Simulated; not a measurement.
# NiBr3: from a guess to a relaxed structure

Aim: relax a trial structure of NiBr3 and see where it ends.

Computed with an electronic-structure code (DFT PBE, scalar-relativistic, plane waves, PAW, unless a step's input says otherwise).

2 further runs of the same task are left out: 1 that didn't finish, 1 set aside as unsound or not needed.

### 1 Starting point

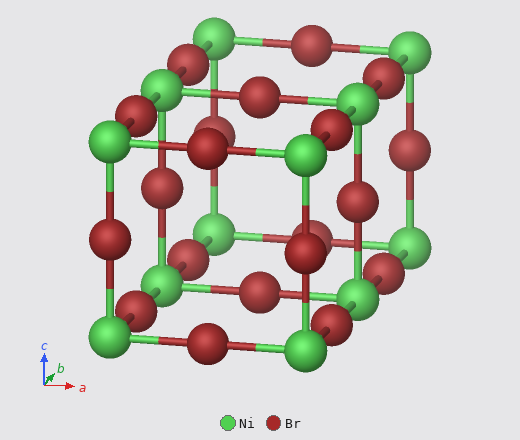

The starting structure, seen slightly off an axis (nickel green, bromine red). 1×2×1 cells are drawn. Atoms on the faces are drawn again on the opposite ones.

Coordinates:

```
Ni Br
1.0
     5.10000    0.00000    0.00000
     0.00000    5.10000    0.00000
     0.00000    0.00000    5.10000
Ni Br
1 3
Direct
  0.00000 0.00000 0.00000
  0.50000 0.00000 0.00000
  0.00000 0.50000 0.00000
  0.00000 0.00000 0.50000
```

The cell is invented: perovskite family, tilts a0a0a0 (Pm-3m, No. 221). Lengths come from tabulated atomic sizes and are only a guess.

### 2 A first look at the guess

Contents of input.yaml:

```yaml
crystal:
  lattice:
    - [5.1, 0.0, 0.0]
    - [0.0, 5.1, 0.0]
    - [0.0, 0.0, 5.1]
  atoms:
    - { symbol: Ni, position: [0.0, 0.0, 0.0], spin: 2.0 }
    - { symbol: Br, position: [0.5, 0.0, 0.0] }
    - { symbol: Br, position: [0.0, 0.5, 0.0] }
    - { symbol: Br, position: [0.0, 0.0, 0.5] }
basis:
  ecutwfc: 420
kpoints:
  mp_grid: { grid: [4, 4, 4] }
hamiltonian:
  xc: pbe
scf:
  occupations: { method: gaussian, width: 0.1 }
  lower_state_search: "off"
output:
  forces: true
  stress: true
  eigenvalues: true
  populations: true
magnetization:
  spin_polarized: true
```

The run is started by

```sh
> dft run input.yaml --threads 1 --pin off --max-ram 2048MiB --backend cpu --events-out ev --progress --plain --runs-dir out
```

The program printed, shortened:

```text
Warning: RAYON_NUM_THREADS=1 ignored (pool sized by the plan → 1); use --threads N
[...]
Pseudopotentials: kind: paw
Pseudopotential: Ni, paw, valence charge 18, recommended cutoff 420 eV (normal), Ni.paw
Pseudopotential: Br, paw, valence charge 7, recommended cutoff 420 eV (normal), Br.paw
Functional definition: PBE
[...]
Crystal: 4 atoms, lattice volume = 132.651 Å³
Basis set: ecut = 420 eV, 2553 PW (Γ), exchange–correlation on 72×72×72 points (8 copies of the dense FFT grid, shifted against one another)
Bands: 25, of which v1, the nominal top of the filled ones, is band 20 counted from 1 (19 counted from 0)
Symmetry: 48 space group operations
Space group: Pm-3m (ITA 221), of the structure as read, at distance tolerance 5.1e-5 Å
Magnetic group: BNS 221.92 (UNI 1594), of the structure as read, at distance tolerance 5.1e-5 Å
k-points: 10 of 64
[...]
WARN: the starting moments were not kept: the SCF closed with an absolute magnetisation of 3.1e-6 μB, where they sum to 2 μB in size (1 site). That is at most 0.1 of that sum. Measured as dr2_m measures the in/out step, that magnetisation stands 1.3e-12 eV from none, at or under the [...]
Free energy (F): -14189.390263 eV
[...]
E sigma→0 (E₀):  -14189.383277 eV
Entropy (-TS):   -0.013973 eV (-3.493 meV/atom)
Fermi energy:    1.371659 eV
[...]
--- Forces (eV/Å), atoms counted from 1 ---
  atom   1  Ni    -0.00000000     0.00000000    -0.00000000
  atom   2  Br    -0.00000000    -0.00000000     0.00000000
  atom   3  Br     0.00000000    -0.00000000     0.00000000
  atom   4  Br     0.00000000    -0.00000000     0.00000000
[...]
--- Stress (GPa, compression-positive) ---
       -3.361108       0.000000       0.000000
       -0.000000      -3.361108       0.000000
        0.000000       0.000000      -3.361108
  P = ⅓ Tr σ = -3.3611 GPa (-33.611 kbar)
--- Band table (eV; the first three rows and the last of 20) ---
[... band rows left out ...]
[...]
--- Löwdin populations: 4 sites ---
  site symbol       q [e]    m [muB]
     0     Ni     17.3066     0.0000
     1     Br      7.1789    -0.0000
     2     Br      7.1789    -0.0000
     3     Br      7.1789    -0.0000
  spilling = 0.004021 (of n_electrons = 39.000000)
```

Wall time 10 s (1 thread of Arm Neoverse V1, shared host); peak memory 0.36 GiB.

By site:

```
atom  Löwdin electrons
 Ni1             17.31
 Br2              7.18
 Br3              7.18
 Br4              7.18
```

The Löwdin counts miss 0.16 of the 39 electrons, which the atomic orbitals do not span, so they are no charges.

The probe gives pressure -3.4 GPa, largest force 0.00 eV/Å, gap on this mesh none (metal). The relaxation goes to the converged mesh at once.

[end of part 1 of 4]
